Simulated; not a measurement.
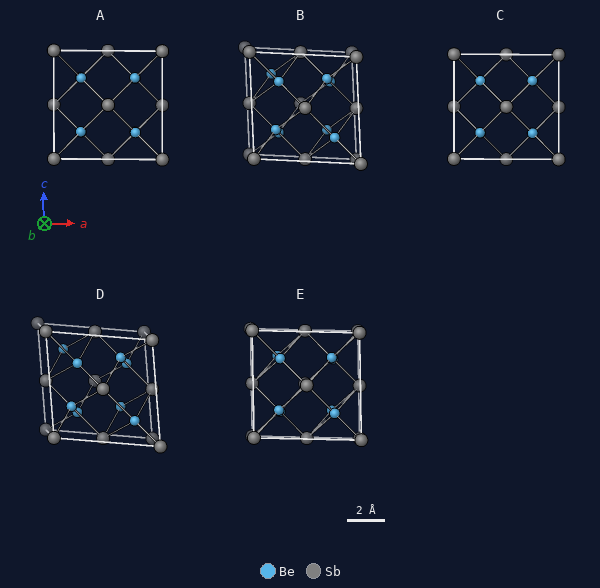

5 geometries from one relaxation of a crystal of Be2Sb (a generated structure, set up in R-3m) (coarse preliminary run), in shuffled order. A ball-and-stick model of the conventional cell (4 times the calculation's cell), seen along the b axis. Lengths and directions refer to the drawn axes.

Theory: DFT PBE, scalar-relativistic, plane waves, PAW. (plane-wave cutoff 420 eV; k-point mesh 6 × 6 × 6; occupations gaussian; smearing width 0.1 eV; no spin polarisation; cell and atoms relaxed; force threshold 0.04 eV/Å; at most 70 steps)

Order the frames from highest to lowest energy.

C, A, E, B, D. They are steps 0, 2, 3, 4, 9, at +156 meV per atom, +122 meV per atom, +114 meV per atom, +55.9 meV per atom relative to the last. After 7 accepted moves (9 points after the start) the energy has fallen by 156 meV per atom. Largest force component: 0.02 eV/Å at the start, 0.02 eV/Å at the end. The pressure goes from 7.56 to −0.06 GPa. The line search rejected the trial step at point 6 of the run. At 1 point the geometry stayed and the basis and grid were re-selected for the new cell (energy shift of 1.7 meV per atom at most each time). The largest moves relative to the cell, 0.47 Å, are those of Be atoms. Sb stays in place. The drawn cell changes as follows: a = b = c 5.712 → 5.848 Å (+2.4 %), α 89.7° → 80.6°, β 90.3° → 99.4°, γ 90.3° → 99.4°; the volume changes by +3.4 %. Among the contacts that change: Be–Sb 2.473 → 2.622 Å, Be–Sb 2.474 → 2.438 Å. Bond angles that change, for instance: Sb–Be–Sb 109.1° → 92.3°, Sb–Be–Sb 109.9° → 123.6°. The space group stays R-3m (No. 166). The run took 17 s on 1 thread of Arm Neoverse V1, on a shared host, peak memory 0.3 GiB.
